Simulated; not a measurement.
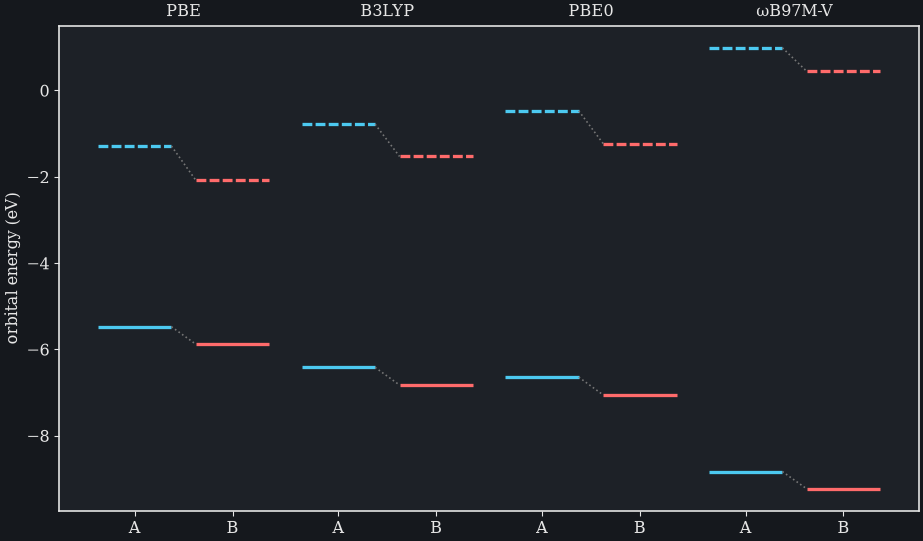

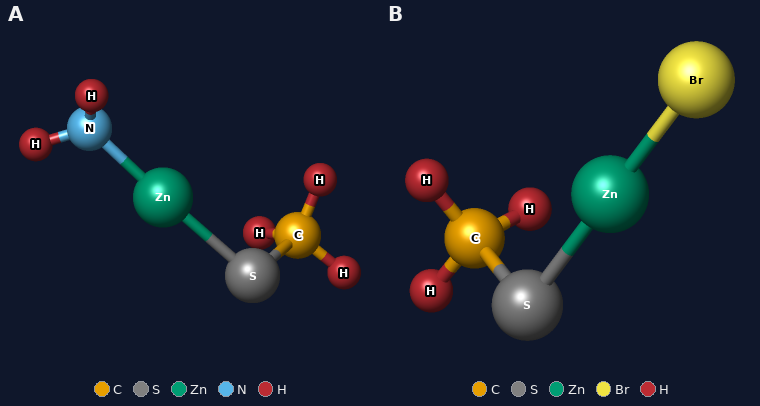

One change: A, CH₅NSZn (SMILES C[S][Zn][NH2]), becomes B, CH₃BrSZn (SMILES C[S][Zn][Br]). NH₂ on Zn is replaced by Br. HOMO (solid) and LUMO (dashed) computed in def2-TZVPP at PBE0-D4/def2-TZVP geometries, both minima by their frequencies, gas phase. Empty levels above zero depend strongly on the basis.

> What does the change do to HOMO and LUMO?

PBE: the HOMO falls by 0.41 eV, the LUMO falls by 0.80 eV, and the separation goes from 4.19 to 3.80 eV. B3LYP: the HOMO falls by 0.41 eV, the LUMO falls by 0.75 eV, and the separation goes from 5.64 to 5.30 eV. PBE0: the HOMO falls by 0.41 eV, the LUMO falls by 0.76 eV, and the separation goes from 6.17 to 5.82 eV. ωB97M-V: the HOMO falls by 0.40 eV, the LUMO falls by 0.55 eV, and the separation goes from 9.82 to 9.67 eV.

> Do the functionals agree on the effect?

They agree on the direction for both levels; the HOMO shift lies between −0.41 and −0.40 eV and the LUMO shift between −0.80 and −0.55 eV, while the separations themselves differ by up to 5.9 eV between functionals.

Caveats: one conformer of each flexible molecule.
